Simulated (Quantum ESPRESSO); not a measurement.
**Projected density-of-states run, with input and output: Hg2H2O (part 1 of 3)**

Hg2H2O (I4/mmm, 5 atoms in the cell), computed with Kohn-Sham DFT of a periodic cell, PBE with rVV10, PseudoDojo 0.4.1 SR LDA standard, no spin polarisation (Quantum ESPRESSO 7.5).

The structure was made by swapping elements on the sites of another compound; it need not be a known phase.

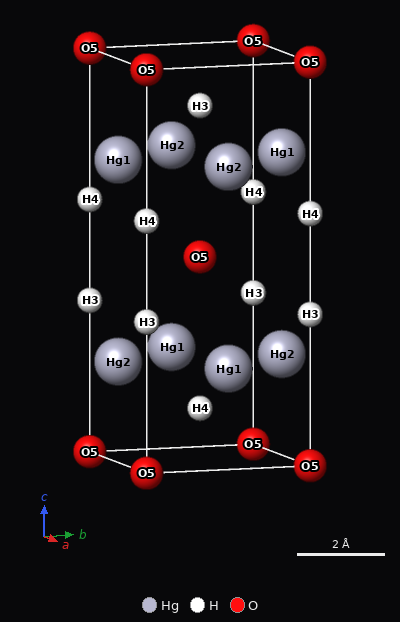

The structure (ball-and-stick view of the cell 2 times as large as that of the calculation, set on its symmetry axes, seen slightly off an axis; atoms are numbered from 1 in the order of the input). An atom can appear more than once, as a periodic image.

### The input
```
&CONTROL
  calculation = 'scf'
  prefix = 'pwscf'
  outdir = './tmp'
  pseudo_dir = './pseudo'
  tprnfor = .true.
  tstress = .true.
  disk_io = 'low'
/
&SYSTEM
  ibrav = 0
  A = 5.4925525
  nat = 5
  ntyp = 3
  ecutwfc = 84
  nbnd = 33
  input_dft = 'sla+pw+pbx+pbc+vv10'
  occupations = 'smearing'
  smearing = 'mv'
  degauss = 0.00734986
/
&ELECTRONS
  conv_thr = 1d-09
  electron_maxstep = 120
  mixing_beta = 0.5
/
ATOMIC_SPECIES
Hg   200.5920 Hg.upf
H      1.0080 H.upf
O     15.9990 O.upf
CELL_PARAMETERS alat
  -0.3645365848    0.3645365848    0.8568699762
   0.3645365848   -0.3645365848    0.8568699762
   0.3645365848    0.3645365848   -0.8568699762
ATOMIC_POSITIONS alat
Hg     0.0000000000    0.3645365848    0.4284349881
Hg     0.3645365848    0.0000000000    0.4284349881
H      0.0000000000    0.0000000000    0.6426524822
H      0.0000000000    0.0000000000    1.0710874703
O      0.0000000000    0.0000000000    0.0000000000
K_POINTS automatic
8 8 8 0 0 0
```

### File nscf.in
```
&CONTROL
  calculation = 'nscf'
  prefix = 'pwscf'
  outdir = './tmp'
  pseudo_dir = './pseudo'
  disk_io = 'low'
/
&SYSTEM
  ibrav = 0
  A = 5.4925525
  nat = 5
  ntyp = 3
  ecutwfc = 84
  nbnd = 33
  input_dft = 'sla+pw+pbx+pbc+vv10'
  occupations = 'tetrahedra_opt'
/
&ELECTRONS
  conv_thr = 1d-08
  electron_maxstep = 120
  mixing_beta = 0.5
/
ATOMIC_SPECIES
Hg   200.5920 Hg.upf
H      1.0080 H.upf
O     15.9990 O.upf
CELL_PARAMETERS alat
  -0.3645365848    0.3645365848    0.8568699762
   0.3645365848   -0.3645365848    0.8568699762
   0.3645365848    0.3645365848   -0.8568699762
ATOMIC_POSITIONS alat
Hg     0.0000000000    0.3645365848    0.4284349881
Hg     0.3645365848    0.0000000000    0.4284349881
H      0.0000000000    0.0000000000    0.6426524822
H      0.0000000000    0.0000000000    1.0710874703
O      0.0000000000    0.0000000000    0.0000000000
K_POINTS automatic
12 12 12 0 0 0
```

### File projwfc.in
```
&PROJWFC
  prefix = 'pwscf'
  outdir = './tmp'
  filpdos = 'p'
  Emin = -7
  Emax = 18
  DeltaE = 0.05
/
```

Machine: 1 thread of AMD EPYC (Zen 5), 16 GiB of memory available, shared host.

Launched with:
```bash
OMP_NUM_THREADS=1 pw.x -in pw.in > pw.out
OMP_NUM_THREADS=1 pw.x -in nscf.in > nscf.out
OMP_NUM_THREADS=1 projwfc.x -in projwfc.in > projwfc.out
```

### The program's output
```
This program is part of the open-source Quantum ESPRESSO suite
     for quantum simulation of materials; please cite
         "P. Giannozzi et al., J. Phys.:Condens. Matter 21 395502 (2009);
         "P. Giannozzi et al., J. Phys.:Condens. Matter 29 465901 (2017);
         "P. Giannozzi et al., J. Chem. Phys. 152 154105 (2020);
          URL
     in publications or presentations arising from this work. More details at

     IMPORTANT: XC functional enforced from input :
     Exchange-correlation= SLA+PW+PBX+PBC+VV10
                           (   1   4   3   4  26   0   0)
     Any further DFT definition will be discarded
     Please, verify this is what you really want

     Message from routine setup:
     using ibrav=0 with symmetry is DISCOURAGED, use correct ibrav instead

     G-vector sticks info
     --------------------
     sticks:   dense  smooth     PW     G-vecs:    dense   smooth      PW
     Sum        2557    2557    813                52971    52971    9653

     Using Slab Decomposition

     bravais-lattice index     =            0
     lattice parameter (alat)  =      10.3794  a.u.
     unit-cell volume          =     509.3032 (a.u.)^3
     number of atoms/cell      =            5
     number of atomic types    =            3
     number of electrons       =        48.00
     number of Kohn-Sham states=           33
     kinetic-energy cutoff     =      84.0000  Ry
     charge density cutoff     =     336.0000  Ry
     scf convergence threshold =      1.0E-09
     mixing beta               =       0.5000
     number of iterations used =            8  plain     mixing
     Exchange-correlation= SLA+PW+PBX+PBC+VV10
                           (   1   4   3   4  26   0   0)

     celldm(1)=  10.379420  celldm(2)=   0.000000  celldm(3)=   0.000000
     celldm(4)=   0.000000  celldm(5)=   0.000000  celldm(6)=   0.000000

     crystal axes: (cart. coord. in units of alat)
               a(1) = (  -0.364537   0.364537   0.856870 )
               a(2) = (   0.364537  -0.364537   0.856870 )
               a(3) = (   0.364537   0.364537  -0.856870 )

     reciprocal axes: (cart. coord. in units 2 pi/alat)
               b(1) = ( -0.000000  1.371604  0.583519 )
               b(2) = (  1.371604 -0.000000  0.583519 )
               b(3) = (  1.371604  1.371604  0.000000 )

     PseudoPot. # 1 for Hg read from file:
     Hg.upf
     Pseudo is Norm-conserving + core correction, Zval = 20.0
     Generated using ONCVPSP code by D. R. Hamann
     Using radial grid of 1232 points,  7 beta functions with:
                l(1) =   0
                l(2) =   0
                l(3) =   1
                l(4) =   1
                l(5) =   2
                l(6) =   2
                l(7) =   3

     PseudoPot. # 2 for H  read from file:
     H.upf
     Pseudo is Norm-conserving, Zval =  1.0
     Generated using ONCVPSP code by D. R. Hamann
     Using radial grid of 1180 points,  3 beta functions with:
                l(1) =   0
                l(2) =   0
                l(3) =   1

     PseudoPot. # 3 for O  read from file:
     O.upf
     Pseudo is Norm-conserving + core correction, Zval =  6.0
     Generated using ONCVPSP code by D. R. Hamann
     Using radial grid of  926 points,  5 beta functions with:
                l(1) =   0
                l(2) =   0
                l(3) =   1
                l(4) =   1
                l(5) =   2

     atomic species   valence    mass     pseudopotential
     Hg               20.00   200.59200     Hg( 1.00)
     H                 1.00     1.00800     H ( 1.00)
     O                 6.00    15.99900     O ( 1.00)

     16 Sym. Ops., with inversion, found

   Cartesian axes

     site n.     atom                  positions (alat units)
         1        Hg     tau(   1) = (   0.0000000   0.3645366   0.4284350  )
         2        Hg     tau(   2) = (   0.3645366   0.0000000   0.4284350  )
         3        H      tau(   3) = (   0.0000000   0.0000000   0.6426525  )
         4        H      tau(   4) = (   0.0000000   0.0000000   1.0710875  )
         5        O      tau(   5) = (   0.0000000   0.0000000   0.0000000  )

     number of k points=    59  Marzari-Vanderbilt smearing, width (Ry)=  0.0073
                       cart. coord. in units 2pi/alat
        k(    1) = (   0.0000000   0.0000000   0.0000000), wk =   0.0039062
        k(    2) = (   0.1714506   0.1714506   0.0000000), wk =   0.0156250
        k(    3) = (   0.3429011   0.3429011   0.0000000), wk =   0.0156250
        k(    4) = (   0.5143517   0.5143517   0.0000000), wk =   0.0156250
        k(    5) = (  -0.6858022  -0.6858022   0.0000000), wk =   0.0078125
        k(    6) = (   0.1714506  -0.0000000   0.0729399), wk =   0.0312500
        k(    7) = (   0.3429011   0.1714506   0.0729399), wk =   0.0625000
        k(    8) = (   0.5143517   0.3429011   0.0729399), wk =   0.0625000
        k(    9) = (   0.6858022   0.5143517   0.0729399), wk =   0.0625000
        k(   10) = (   0.3429011  -0.0000000   0.1458798), wk =   0.0312500
        k(   11) = (   0.5143517   0.1714506   0.1458798), wk =   0.0625000
        k(   12) = (   0.6858022   0.3429011   0.1458798), wk =   0.0625000
        k(   13) = (   0.8572528   0.5143517   0.1458798), wk =   0.0312500
        k(   14) = (   0.1714506  -0.1714506   0.1458798), wk =   0.0312500
        k(   15) = (   0.5143517  -0.0000000   0.2188197), wk =   0.0312500
        k(   16) = (   0.6858022   0.1714506   0.2188197), wk =   0.0625000
        k(   17) = (   0.8572528   0.3429011   0.2188197), wk =   0.0625000
        k(   18) = (   0.1714506  -0.3429011   0.2188197), wk =   0.0625000
        k(   19) = (  -0.6858022   0.0000000  -0.2917596), wk =   0.0156250
        k(   20) = (  -0.5143517   0.1714506  -0.2917596), wk =   0.0625000
        k(   21) = (  -0.3429011   0.3429011  -0.2917596), wk =   0.0312500
        k(   22) = (   0.3429011   0.3429011   0.1458798), wk =   0.0312500
        k(   23) = (   0.5143517   0.5143517   0.1458798), wk =   0.0312500
        k(   24) = (   0.6858022   0.6858022   0.1458798), wk =   0.0156250
        k(   25) = (   0.0000000   0.0000000   0.1458798), wk =   0.0078125
        k(   26) = (   0.5143517   0.3429011   0.2188197), wk =   0.0625000
        k(   27) = (   0.6858022   0.5143517   0.2188197), wk =   0.0625000
        k(   28) = (   0.0000000  -0.1714506   0.2188197), wk =   0.0312500
        k(   29) = (   0.6858022   0.3429011   0.2917596), wk =   0.0312500
        k(   30) = (   0.8572528   0.5143517   0.2917596), wk =   0.0312500
        k(   31) = (  -0.0000000  -0.3429011   0.2917596), wk =   0.0312500
        k(   32) = (   0.1714506  -0.1714506   0.2917596), wk =   0.0312500
        k(   33) = (  -1.3716044  -0.5143517  -0.2188197), wk =   0.0312500
        k(   34) = (  -1.2001539  -0.3429011  -0.2188197), wk =   0.0625000
        k(   35) = (   0.0000000   0.6858022  -0.1458798), wk =   0.0312500
        k(   36) = (  -1.2001539  -0.5143517  -0.1458798), wk =   0.0625000
        k(   37) = (  -1.0287033  -0.3429011  -0.1458798), wk =   0.0312500
        k(   38) = (   0.0000000   0.5143517  -0.0729399), wk =   0.0312500
        k(   39) = (   0.1714506   0.6858022  -0.0729399), wk =   0.0625000
        k(   40) = (  -1.0287033  -0.5143517  -0.0729399), wk =   0.0625000
        k(   41) = (   0.0000000   0.3429011   0.0000000), wk =   0.0156250
        k(   42) = (   0.1714506   0.5143517   0.0000000), wk =   0.0312500
        k(   43) = (   0.3429011   0.6858022   0.0000000), wk =   0.0312500
        k(   44) = (  -0.8572528  -0.5143517   0.0000000), wk =   0.0156250
        k(   45) = (   0.6858022   0.6858022   0.2917596), wk =   0.0078125
        k(   46) = (   0.0000000   0.0000000   0.2917596), wk =   0.0078125
        k(   47) = (  -0.0000000  -0.1714506   0.3646994), wk =   0.0312500
        k(   48) = (  -1.3716044  -0.3429011  -0.1458798), wk =   0.0312500
        k(   49) = (  -1.2001539  -0.1714506  -0.1458798), wk =   0.0312500
        k(   50) = (   0.0000000   0.8572528  -0.0729399), wk =   0.0312500
        k(   51) = (  -1.2001539  -0.3429011  -0.0729399), wk =   0.0625000
        k(   52) = (   0.0000000   0.6858022   0.0000000), wk =   0.0156250
        k(   53) = (   0.1714506   0.8572528   0.0000000), wk =   0.0312500
        k(   54) = (  -1.0287033  -0.3429011   0.0000000), wk =   0.0156250
        k(   55) = (  -0.0000000  -0.0000000   0.4376393), wk =   0.0078125
        k(   56) = (  -1.3716044  -0.1714506  -0.0729399), wk =   0.0312500
        k(   57) = (   0.0000000   1.0287033   0.0000000), wk =   0.0156250
        k(   58) = (  -1.2001539  -0.1714506   0.0000000), wk =   0.0156250
        k(   59) = (  -1.3716044  -1.3716044  -0.5835191), wk =   0.0039062

     Dense  grid:    52971 G-vectors     FFT dimensions: (  64,  64,  64)

     Initial potential from superposition of free atoms

     starting charge      47.9999, renormalised to      48.0000

Carrying out rVV10 run using the following parameters:
Nqs =      20    Nr_points =    1024   r_max =   100.000
b_value =  6.30000    beta =  0.00901
     q_mesh =  0.00010000  0.00030000  0.00058939  0.00100810
               0.00161396  0.00249058  0.00375900  0.00559430
               0.00824984  0.01209221  0.01765183  0.02569619
               0.03733578  0.05417739  0.07854596  0.11380545
               0.16482331  0.23864234  0.34545298  0.50000000

Gradients computed in Reciprocal space

     Starting wfcs are   26 randomized atomic wfcs +    7 random wfcs

     Self-consistent Calculation

     iteration #  1     ecut=    84.00 Ry     beta= 0.50
     Davidson diagonalization with overlap
     ethr =  1.00E-02,  avg # of iterations =  5.2

     total energy              =    -701.53888285 Ry
     estimated scf accuracy    <       1.91349595 Ry

     iteration #  2     ecut=    84.00 Ry     beta= 0.50
     Davidson diagonalization with overlap
     ethr =  3.99E-03,  avg # of iterations =  2.1

     total energy              =    -701.29882634 Ry
     estimated scf accuracy    <      12.25687168 Ry

     iteration #  3     ecut=    84.00 Ry     beta= 0.50
     Davidson diagonalization with overlap
     ethr =  3.99E-03,  avg # of iterations =  2.1

     total energy              =    -702.44717080 Ry
     estimated scf accuracy    <       0.29313679 Ry

     iteration #  4     ecut=    84.00 Ry     beta= 0.50
     Davidson diagonalization with overlap
     ethr =  6.11E-04,  avg # of iterations =  1.0

     total energy              =    -702.44665886 Ry
     estimated scf accuracy    <       0.04834312 Ry

     iteration #  5     ecut=    84.00 Ry     beta= 0.50
     Davidson diagonalization with overlap
     ethr =  1.01E-04,  avg # of iterations =  1.9

     total energy              =    -702.45119798 Ry
     estimated scf accuracy    <       0.00803871 Ry

     iteration #  6     ecut=    84.00 Ry     beta= 0.50
     Davidson diagonalization with overlap
     ethr =  1.67E-05,  avg # of iterations =  3.2

     total energy              =    -702.45166340 Ry
     estimated scf accuracy    <       0.00396624 Ry

     iteration #  7     ecut=    84.00 Ry     beta= 0.50
     Davidson diagonalization with overlap
     ethr =  8.26E-06,  avg # of iterations =  2.0

     total energy              =    -702.45194270 Ry
     estimated scf accuracy    <       0.00576951 Ry

     iteration #  8     ecut=    84.00 Ry     beta= 0.50
     Davidson diagonalization with overlap
     ethr =  8.26E-06,  avg # of iterations =  1.1

     total energy              =    -702.45259482 Ry
     estimated scf accuracy    <       0.00043804 Ry

     iteration #  9     ecut=    84.00 Ry     beta= 0.50
     Davidson diagonalization with overlap
     ethr =  9.13E-07,  avg # of iterations =  1.5

     total energy              =    -702.45260144 Ry
     estimated scf accuracy    <       0.00002915 Ry

     iteration # 10     ecut=    84.00 Ry     beta= 0.50
     Davidson diagonalization with overlap
     ethr =  6.07E-08,  avg # of iterations =  2.1

     total energy              =    -702.45260427 Ry
     estimated scf accuracy    <       0.00010438 Ry

     iteration # 11     ecut=    84.00 Ry     beta= 0.50
     Davidson diagonalization with overlap
     ethr =  6.07E-08,  avg # of iterations =  1.9

     total energy              =    -702.45261088 Ry
     estimated scf accuracy    <       0.00000059 Ry

     iteration # 12     ecut=    84.00 Ry     beta= 0.50
     Davidson diagonalization with overlap
     ethr =  1.23E-09,  avg # of iterations =  2.0

     total energy              =    -702.45261093 Ry
     estimated scf accuracy    <          4.5E-09 Ry

     iteration # 13     ecut=    84.00 Ry     beta= 0.50
     Davidson diagonalization with overlap
     ethr =  9.43E-12,  avg # of iterations =  2.0

     total energy              =    -702.45261093 Ry
     estimated scf accuracy    <          1.7E-09 Ry

     iteration # 14     ecut=    84.00 Ry     beta= 0.50
     Davidson diagonalization with overlap
     ethr =  3.50E-12,  avg # of iterations =  2.0

     End of self-consistent calculation

          k = 0.0000 0.0000 0.0000 (  6569 PWs)   bands (ev):

  -107.0257-107.0191 -55.2835 -55.2835 -55.1936 -55.1936 -55.0855 -55.0697
    -6.5826  -0.8708  -0.3124  -0.1856   1.2391   1.2391   1.9999   2.3482
     2.3482   2.4780   2.6563   3.4583   5.7499   8.0657   8.0657   8.5892
     9.8361  11.5325  11.5325  12.3423  16.1781  16.4540  17.0227  19.4347
    19.4347

          k = 0.1715 0.1715 0.0000 (  6595 PWs)   bands (ev):

  -107.0252-107.0196 -55.2847 -55.2693 -55.2081 -55.1925 -55.0843 -55.0708
    -6.5628  -0.6114  -0.1154   0.0347   1.1492   1.3939   2.0278   2.1156
     2.3615   2.3748   2.5068   3.0182   6.1567   7.9487   7.9709   8.0593
     9.4438   9.7559  11.8201  15.5760  15.6304  16.5638  16.8075  19.2893
    20.4279

          k = 0.3429 0.3429 0.0000 (  6630 PWs)   bands (ev):

  -107.0241-107.0207 -55.2878 -55.2430 -55.2350 -55.1899 -55.0815 -55.0736
    -6.5192  -0.2495   0.4166   0.7005   1.2762   1.4462   1.5580   1.7971
     2.1657   2.4024   2.4128   2.5688   6.6081   7.1353   7.6461   8.0204
     8.1840   9.3549  12.2962  14.7823  15.1007  16.9945  18.7643  19.8545
    20.7493

          k = 0.5144 0.5144 0.0000 (  6624 PWs)   bands (ev):

  -107.0229-107.0219 -55.2909 -55.2778 -55.2005 -55.1873 -55.0786 -55.0764
    -6.4811   0.0108   0.5370   0.6911   0.7795   1.3512   1.8437   2.0810
     2.2610   2.4524   2.4650   3.4136   5.4629   7.3039   7.4407   7.6445
     7.8462   9.0133  12.9548  13.0885  14.1554  15.7380  19.2318  20.6977
    22.8772

          k =-0.6858-0.6858 0.0000 (  6636 PWs)   bands (ev):

  -107.0224-107.0224 -55.2922 -55.2922 -55.1862 -55.1862 -55.0775 -55.0775
    -6.4669   0.1305   0.1384   0.6323   0.6694   1.7182   1.7209   2.2400
     2.4237   2.4744   2.4791   4.7823   4.8721   6.3706   7.1448   7.4932
     8.1565   9.1229  12.0596  13.9218  14.0387  14.2003  20.0684  20.2942
    23.3125

          k = 0.1715-0.0000 0.0729 (  6597 PWs)   bands (ev):

  -107.0255-107.0193 -55.2802 -55.2801 -55.1972 -55.1971 -55.0849 -55.0703
    -6.5707  -0.7211  -0.2137  -0.0938   1.2280   1.2806   2.0646   2.2258
     2.3049   2.4359   2.5790   3.2210   5.9373   7.9190   8.0564   8.1864
     9.8733  10.1102  11.9331  14.1307  15.8651  16.5829  17.1526  19.1750
    20.1001
```

Timing: the Quantum ESPRESSO run behind this (5 atoms in its input) took 7.9 min (wall time) on one thread of AMD EPYC 9R45 (Zen 5). The machine was shared, so the time is rough.
